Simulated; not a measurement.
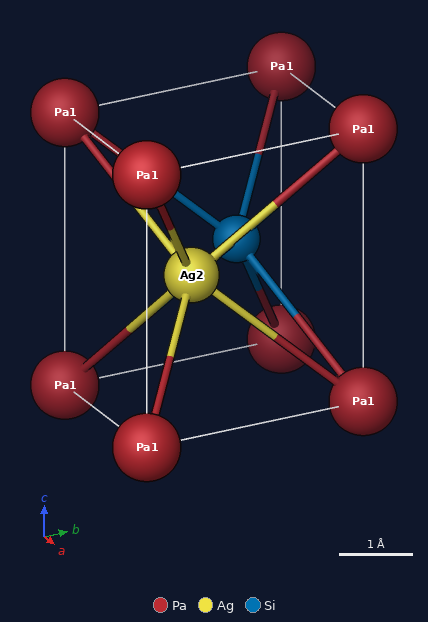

Fig. 1: The structure (ball-and-stick view of the cell of the calculation, seen slightly off an axis; atoms are numbered from 1 in the order of the input). Near neighbours in the crystal (not all of them lie inside the picture): Pa has 6 Ag at 3.11 Å and 6 Si at 3.11 Å; Ag has 6 Pa at 3.11 Å and 3 Si at 2.45 Å; Si has 3 Ag at 2.45 Å and 6 Pa at 3.11 Å.

# Run report: PaAgSi, single-point calculation (part 1 of 2)

System: PaAgSi (P-6m2, 3 atoms in the cell).
Method: DFT, PBEsol, plane waves, PAW, Ueff = 4 eV on Pa f.

The structure was built on a prototype by a generator; it need not be a known phase. The run did not end well. Figures and captions count atoms from 1; the log counts them from 0 in places.

Input file
```yaml
crystal:
  lattice:
    - [4.241017916396, 0.0, 0.0]
    - [-2.120508958198, 3.672829253504, 0.0]
    - [0.0, 0.0, 3.8360311926]
  atoms:
    - { symbol: Pa, position: [0.0, 0.0, 0.0], spin: 2.0 }
    - { symbol: Ag, position: [0.6666666666667, 0.3333333333333, 0.5] }
    - { symbol: Si, position: [0.3333333333333, 0.6666666666667, 0.5] }
basis:
  ecutwfc: 420
  ecutrho_ratio: 4
kpoints:
  mp_grid: { grid: [8, 8, 8] }
hamiltonian:
  xc: pbesol
  hubbard: { sites: [{ species: Pa, l: f, u_eff: 4.0 }], double_counting: amf }
scf:
  occupations: { method: gaussian, width: 0.05 }
output:
  forces: true
  stress: true
magnetization:
  spin_polarized: true
```

Run on 4 threads of Arm Neoverse V1, 24 GiB of memory available, shared host.

Launched with:
```bash
dft run input.yaml --threads 4 --pin off --max-ram 4096MiB --backend cpu --events-out ev --progress --plain --runs-dir out
```

The program's output
```
Pa: projections on atomic orbitals take those of the free atom [Xe 4f14 5d10] 5f2 6s2 6p6 6d1 7s2, of charge +0.00 (hamiltonian.pseudopotentials.projection_atoms); the dataset's partial waves leave at most 6.5e-5 of an orbital's norm unspanned inside its sphere
Ag: projections on atomic orbitals take those of the free atom [Ar 3d10] 4s2 4p6 4d10 5s1, of charge +0.00 (hamiltonian.pseudopotentials.projection_atoms); the dataset's partial waves leave at most 1.2e-5 of an orbital's norm unspanned inside its sphere
Si: projections on atomic orbitals take those of the free atom [Ne] 3s2 3p2, of charge +0.00 (hamiltonian.pseudopotentials.projection_atoms); the dataset's partial waves leave at most 6.1e-8 of an orbital's norm unspanned inside its sphere
band count auto-derived: 28, from the close of a first SCF at 23 (N_el = 36.0; filled up to band 18; 23 by the electrons, moments and atoms)
Engine: dft, aarch64-unknown-linux-gnu
Pseudopotentials: kind: paw
Pseudopotential: Pa, paw, valence charge 13, recommended cutoff 420 eV (normal), Pa.paw
Pseudopotential: Ag, paw, valence charge 19, recommended cutoff 420 eV (normal), Ag.paw
Pseudopotential: Si, paw, valence charge 4, recommended cutoff 420 eV (normal), Si.paw
Functional definition: PBEsol
  exchange = pbesol_x
  correlation = pbesol_c
Crystal: 3 atoms, lattice volume = 59.752 Å³
Basis set: ecut = 420 eV, 1171 PW (Γ), exchange–correlation on 60×60×54 points (8 copies of the dense FFT grid, shifted against one another)
Bands: 23, of which v1, the nominal top of the filled ones, is band 18 counted from 1 (17 counted from 0)
Symmetry: 12 space group operations
Space group: P-6m2 (ITA 187), of the structure as read, at distance tolerance 3.9e-5 Å
Magnetic group: BNS 187.209 (UNI 1439), of the structure as read, at distance tolerance 3.9e-5 Å
k-points: 50 of 512 (time reversal used)
Non-local potential: Pa, projectors of the file, l = 0: 3, l = 1: 2, l = 2: 2, l = 3: 3
Non-local potential: Ag, projectors of the file, l = 0: 3, l = 1: 2, l = 2: 2, l = 3: 1
Non-local potential: Si, projectors of the file, l = 0: 2, l = 1: 2, l = 2: 2
PAW form: soft (Blöchl's): semilocal exchange-correlation on the pseudo side does not see the compensation charge
PAW frozen core: Pa, regenerated for the run's functional, and the local potential with it (the file was generated under x = pbe(κ = 0.804, μ = 0.2195149727645171), c = pbe(β = 0.06672455060314922))
PAW frozen core: Ag, regenerated for the run's functional, and the local potential with it (the file was generated under x = pbe(κ = 0.804, μ = 0.2195149727645171), c = pbe(β = 0.06672455060314922))
PAW frozen core: Si, regenerated for the run's functional, and the local potential with it (the file was generated under x = pbe(κ = 0.804, μ = 0.2195149727645171), c = pbe(β = 0.06672455060314922))
PAW one-centre angular grid: Pa, 590 points (default); XC on 64 Gauss nodes
PAW one-centre angular grid: Ag, 590 points (default); XC on 64 Gauss nodes
PAW one-centre angular grid: Si, 110 points (default); XC on 64 Gauss nodes
Initial density: superposition of atomic densities (chi_scale 0.1, normalization cell)
Starting moments: Σ|m| = 2 μB on 1 of 3 sites
Initial wavefunctions: pseudopotential atomic-orbital guess
Functional: x = pbesol(κ = 0.804, μ = 0.12345679012345678), c = pbesol(β = 0.046)
SCF iter   1: F=—  HF=-21613.227293 eV  |F-HF|=—  |Δ(HF+E_count)|=         —  Δρ=7.30e-2 (↑7.30e-2 ↓6.02e-2)  dr2=1.13e1  dr2_m=4.43e-1  M=0.245 μB ∫|m|=0.498 μB  β_m=0.30  ethr=3.10e-3  ⟨swp⟩=5.3  Hψ=9050  notcnv=0
preconditioner: auto → Kerker (q_TF=auto, 2.507 Å⁻¹)  [metal: Δε(μ)=0.006 eV  Ē_g=8.208 eV  σ=0.050 eV  W_gap=0.06  n_scr=20 (ndim 8)  ℏωp=24.5 eV  f_vac=0.000  D(μ)=3.42/eV (n_scr^D=26)]
spin=Collinear: Kerker preconditioning applied to the charge; magnetization (m = ρ↑ − ρ↓) channel mixes plain (no charge-response kernel on spin).
SCF iter   2: F=—  HF=-21611.560179 eV  |F-HF|=—  |Δ(HF+E_count)|=    1.67e0  Δρ=3.90e-2 (↑3.90e-2 ↓2.55e-2)  dr2=2.18e0  dr2_m=2.47e-1  M=0.193 μB ∫|m|=0.364 μB  β_m=0.30  ethr=3.10e-3  ⟨swp⟩=2.0  Hψ=5245  notcnv=0  defer=55
SCF iter   3: F=—  HF=-21611.169438 eV  |F-HF|=—  |Δ(HF+E_count)|=   3.91e-1  Δρ=1.78e-2 (↑1.78e-2 ↓1.56e-2)  dr2=2.17e-1  dr2_m=1.03e-1  M=0.269 μB ∫|m|=0.387 μB  β_m=0.30  ethr=3.10e-3  ⟨swp⟩=2.2  Hψ=4313  notcnv=0  defer=51
SCF iter   4: F=—  HF=-21611.169675 eV  |F-HF|=—  |Δ(HF+E_count)|=   2.38e-4  Δρ=1.31e-2 (↑1.10e-2 ↓1.31e-2)  dr2=8.11e-2  dr2_m=5.42e-2  M=0.250 μB ∫|m|=0.350 μB  β_m=0.30  ethr=6.03e-4  ⟨swp⟩=2.8  Hψ=3708  notcnv=0  defer=51
SCF iter   5: F=—  HF=-21611.193545 eV  |F-HF|=—  |Δ(HF+E_count)|=   2.39e-2  Δρ=1.17e-2 (↑1.17e-2 ↓7.13e-3)  dr2=4.30e-2  dr2_m=4.56e-2  M=0.138 μB ∫|m|=0.237 μB  β_m=0.30  ethr=2.25e-4  ⟨swp⟩=2.7  Hψ=4986  notcnv=0  defer=49
SCF iter   6: F=—  HF=-21611.208495 eV  |F-HF|=—  |Δ(HF+E_count)|=   1.49e-2  Δρ=6.96e-3 (↑6.96e-3 ↓6.70e-3)  dr2=3.05e-3  dr2_m=2.48e-2  M=0.128 μB ∫|m|=0.209 μB  β_m=0.30  ethr=1.19e-4  ⟨swp⟩=2.4  Hψ=3353  notcnv=0  defer=47
SCF iter   7: F=—  HF=-21611.219627 eV  |F-HF|=—  |Δ(HF+E_count)|=   1.11e-2  Δρ=5.67e-3 (↑4.87e-3 ↓5.67e-3)  dr2=3.13e-3  dr2_m=1.47e-2  M=0.111 μB ∫|m|=0.180 μB  β_m=0.30  ethr=8.47e-6  ⟨swp⟩=2.9  Hψ=4303  notcnv=0  defer=47
Mixer restart at iter 7: flushing history
spin-set hold released at iteration 7 (site moments contracting): the magnetisation degrees of freedom join the quasi-Newton model from the next iteration; the mixer history was flushed
SCF iter   8: F=—  HF=-21611.225785 eV  |F-HF|=—  |Δ(HF+E_count)|=   6.16e-3  Δρ=4.44e-3 (↑4.06e-3 ↓4.44e-3)  dr2=6.40e-4  dr2_m=9.78e-3  M=0.092 μB ∫|m|=0.150 μB  β_m=0.61  ethr=8.47e-6  ⟨swp⟩=2.3  Hψ=2866  notcnv=0  defer=48
SCF iter   9: F=—  HF=-21611.241439 eV  |F-HF|=—  |Δ(HF+E_count)|=   1.57e-2  Δρ=2.85e-3 (↑1.01e-3 ↓2.85e-3)  dr2=4.93e-3  dr2_m=1.44e-3  M=0.021 μB ∫|m|=0.066 μB  β_m=0.82  ethr=1.78e-6  ⟨swp⟩=2.9  Hψ=4377  notcnv=0  defer=47
SCF iter  10: F=—  HF=-21611.247163 eV  |F-HF|=—  |Δ(HF+E_count)|=   5.72e-3  Δρ=2.29e-3 (↑1.64e-3 ↓2.29e-3)  dr2=1.56e-3  dr2_m=1.64e-3  M=-0.028 μB ∫|m|=0.096 μB  β_m=0.91  ethr=1.78e-6  ⟨swp⟩=2.7  Hψ=4469  notcnv=0  defer=43
SCF iter  11: F=—  HF=-21611.258810 eV  |F-HF|=—  |Δ(HF+E_count)|=   1.16e-2  Δρ=5.06e-3 (↑2.00e-3 ↓5.06e-3)  dr2=5.72e-3  dr2_m=6.42e-3  M=-0.090 μB ∫|m|=0.206 μB  β_m=0.95  ethr=1.78e-6  ⟨swp⟩=2.4  Hψ=4176  notcnv=0  defer=41  recentre
SCF iter  12: F=—  HF=-21611.259592 eV  |F-HF|=—  |Δ(HF+E_count)|=   7.82e-4  Δρ=5.01e-3 (↑1.68e-3 ↓5.01e-3)  dr2=6.39e-3  dr2_m=5.81e-3  M=-0.098 μB ∫|m|=0.204 μB  β_m=0.97  ethr=1.78e-6  ⟨swp⟩=2.3  Hψ=3573  notcnv=0  defer=36
SCF iter  13: F=—  HF=-21611.247273 eV  |F-HF|=—  |Δ(HF+E_count)|=   1.23e-2  Δρ=1.19e-3 (↑5.47e-4 ↓1.19e-3)  dr2=1.22e-3  dr2_m=1.13e-4  M=-0.015 μB ∫|m|=0.025 μB  β_m=0.70  ethr=1.78e-6  ⟨swp⟩=2.6  Hψ=4314  notcnv=0  defer=35
SCF iter  14: F=—  HF=-21611.249619 eV  |F-HF|=—  |Δ(HF+E_count)|=   2.35e-3  Δρ=1.24e-3 (↑3.49e-4 ↓1.24e-3)  dr2=1.02e-3  dr2_m=2.14e-4  M=-0.046 μB ∫|m|=0.060 μB  β_m=0.99  ethr=1.78e-6  ⟨swp⟩=2.6  Hψ=4454  notcnv=0  defer=37
SCF iter  15: F=—  HF=-21611.248816 eV  |F-HF|=—  |Δ(HF+E_count)|=   8.03e-4  Δρ=8.11e-4 (↑8.11e-4 ↓5.03e-4)  dr2=7.01e-4  dr2_m=3.50e-5  M=0.003 μB ∫|m|=0.020 μB  β_m=0.20  ethr=1.78e-6  ⟨swp⟩=2.4  Hψ=4117  notcnv=0  defer=37
SCF iter  16: F=—  HF=-21611.250170 eV  |F-HF|=—  |Δ(HF+E_count)|=   1.35e-3  Δρ=5.82e-4 (↑5.82e-4 ↓2.77e-4)  dr2=3.19e-4  dr2_m=3.28e-5  M=0.016 μB ∫|m|=0.021 μB  β_m=0.44  ethr=1.78e-6  ⟨swp⟩=2.5  Hψ=4279  notcnv=0  defer=42
SCF iter  17: F=—  HF=-21611.252756 eV  |F-HF|=—  |Δ(HF+E_count)|=   2.59e-3  Δρ=1.04e-3 (↑1.04e-3 ↓4.68e-4)  dr2=1.60e-3  dr2_m=8.05e-5  M=0.003 μB ∫|m|=0.013 μB  β_m=0.48  ethr=8.87e-7  ⟨swp⟩=3.3  Hψ=5132  notcnv=0  defer=41  recentre
SCF iter  18: F=—  HF=-21611.252722 eV  |F-HF|=—  |Δ(HF+E_count)|=   3.40e-5  Δρ=9.07e-4 (↑9.07e-4 ↓4.06e-4)  dr2=1.23e-3  dr2_m=5.65e-5  M=0.007 μB ∫|m|=0.013 μB  β_m=0.92  ethr=8.87e-7  ⟨swp⟩=1.4  Hψ=2563  notcnv=0  defer=37
SCF iter  19: F=—  HF=-21611.252804 eV  |F-HF|=—  |Δ(HF+E_count)|=   8.16e-5  Δρ=2.50e-3 (↑1.93e-3 ↓2.50e-3)  dr2=1.66e-2  dr2_m=1.50e-4  M=-0.005 μB ∫|m|=0.025 μB  β_m=0.96  ethr=8.87e-7  ⟨swp⟩=3.3  Hψ=5576  notcnv=0  defer=45  recentre
SCF iter  20: F=—  HF=-21611.253131 eV  |F-HF|=—  |Δ(HF+E_count)|=   3.27e-4  Δρ=5.89e-4 (↑5.89e-4 ↓3.79e-4)  dr2=7.29e-4  dr2_m=1.32e-5  M=0.003 μB ∫|m|=0.005 μB  β_m=0.98  ethr=8.87e-7  ⟨swp⟩=3.0  Hψ=4760  notcnv=0  defer=46
SCF iter  21: F=—  HF=-21611.253209 eV  |F-HF|=—  |Δ(HF+E_count)|=   7.83e-5  Δρ=5.78e-4 (↑5.78e-4 ↓5.34e-4)  dr2=9.83e-6  dr2_m=1.68e-4  M=0.016 μB ∫|m|=0.021 μB  β_m=0.99  ethr=8.87e-7  ⟨swp⟩=2.1  Hψ=4260  notcnv=0  defer=50
SCF iter  22: F=—  HF=-21611.253197 eV  |F-HF|=—  |Δ(HF+E_count)|=   1.23e-5  Δρ=5.05e-4 (↑1.10e-4 ↓5.05e-4)  dr2=1.63e-4  dr2_m=4.47e-5  M=0.013 μB ∫|m|=0.015 μB  β_m=0.99  ethr=2.73e-8  ⟨swp⟩=2.1  Hψ=3753  notcnv=0  defer=47
SCF iter  23: F=—  HF=-21611.253172 eV  |F-HF|=—  |Δ(HF+E_count)|=   2.49e-5  Δρ=2.46e-4 (↑8.64e-5 ↓2.46e-4)  dr2=3.49e-5  dr2_m=1.30e-5  M=0.008 μB ∫|m|=0.009 μB  β_m=1.00  ethr=2.73e-8  ⟨swp⟩=2.1  Hψ=3985  notcnv=0  defer=47
SCF iter  24: F=—  HF=-21611.253167 eV  |F-HF|=—  |Δ(HF+E_count)|=   5.63e-6  Δρ=1.11e-4 (↑1.11e-4 ↓1.01e-4)  dr2=1.42e-6  dr2_m=5.85e-6  M=0.006 μB ∫|m|=0.006 μB  β_m=1.00  ethr=2.73e-8  ⟨swp⟩=2.0  Hψ=3667  notcnv=0  defer=47
SCF iter  25: F=—  HF=-21611.253163 eV  |F-HF|=—  |Δ(HF+E_count)|=   3.46e-6  Δρ=4.30e-5 (↑4.30e-5 ↓2.54e-5)  dr2=3.00e-6  dr2_m=1.80e-7  M=0.001 μB ∫|m|=0.001 μB  β_m=1.00  ethr=3.95e-9  ⟨swp⟩=2.0  Hψ=3978  notcnv=0  defer=47
SCF iter  26: F=—  HF=-21611.253165 eV  |F-HF|=—  |Δ(HF+E_count)|=   1.72e-6  Δρ=3.89e-5 (↑3.89e-5 ↓2.86e-5)  dr2=7.78e-8  dr2_m=6.18e-7  M=0.001 μB ∫|m|=0.002 μB  β_m=0.79  ethr=2.78e-10  ⟨swp⟩=6.2  Hψ=12226  notcnv=0
SCF iter  27: F=—  HF=-21611.253165 eV  |F-HF|=—  |Δ(HF+E_count)|=   2.65e-7  Δρ=1.75e-5 (↑1.19e-5 ↓1.75e-5)  dr2=2.88e-8  dr2_m=1.17e-7  M=0.001 μB ∫|m|=0.001 μB  β_m=0.90  ethr=2.16e-10  ⟨swp⟩=5.8  Hψ=9250  notcnv=0
SCF iter  28: F=-21611.253165 eV  HF=-21611.253165 eV  |F-HF|=1.36e-8  |Δ(HF+E_count)|=   3.38e-8  Δρ=3.75e-6 (↑3.26e-6 ↓3.75e-6)  dr2=1.64e-9  dr2_m=6.37e-9  M=0.000 μB ∫|m|=0.000 μB  ethr=8.01e-11  ⟨swp⟩=5.0  Hψ=8884  notcnv=0
SCF 1, on 23 bands, converged in 28 iterations: F = -21611.253165 eV; the run's SCF on all bands comes behind
  greatest PAW one-centre occupation: 1.001 electrons in one spin orbital (limit 2), on the Ag atom at site 1 (counted from 0), in its partial waves of l = 0
Following the negative reading down, search 1: the free energy F (with its fill's electron-count term) along its direction. At the converged state itself: F - F(close) = +3.638e-11 eV
  point 1 (+, 4.0e-4 eV away): F - F(close) = -3.186e-3 eV
  point 2 (+, 1.6e-3 eV away): F - F(close) = -1.166e-2 eV
  point 3 (+, 6.4e-3 eV away): F - F(close) = -3.490e-2 eV
  point 4 (+, 2.6e-2 eV away): F - F(close) = -1.103e-1 eV
  point 5 (+, 1.0e-1 eV away): F - F(close) = -2.454e-1 eV
  point 6 (+, 4.1e-1 eV away): F - F(close) = -4.025e-1 eV
  point 7 (+, 1.6e0 eV away): F - F(close) = -3.517e-1 eV
  point 8 (-, 2.6e-2 eV away): F - F(close) = -1.013e-1 eV
  point 9 (-, 1.0e-1 eV away): F - F(close) = -1.869e-1 eV
  point 10 (-, 4.1e-1 eV away): F - F(close) = -2.600e-1 eV
  point 11 (-, 1.6e0 eV away): F - F(close) = -3.328e-2 eV
Initial density: handed on by an earlier stage of this run
Starting moments: Σ|m| = 2 μB on 1 of 3 sites; this step starts from the density that it was given
Initial wavefunctions: those handed on with the density
iter 1 solved again at ethr=2.19e-3 eV; its pass at ethr=3.10e-3 eV (dr2=7.89e-1 eV) is discarded
```

Timing: the run behind this (3 atoms in its input) was stopped at its time limit after 47 s of wall time on 4 threads of Arm Neoverse V1. The machine was shared, so the time is rough. The program was a development build.
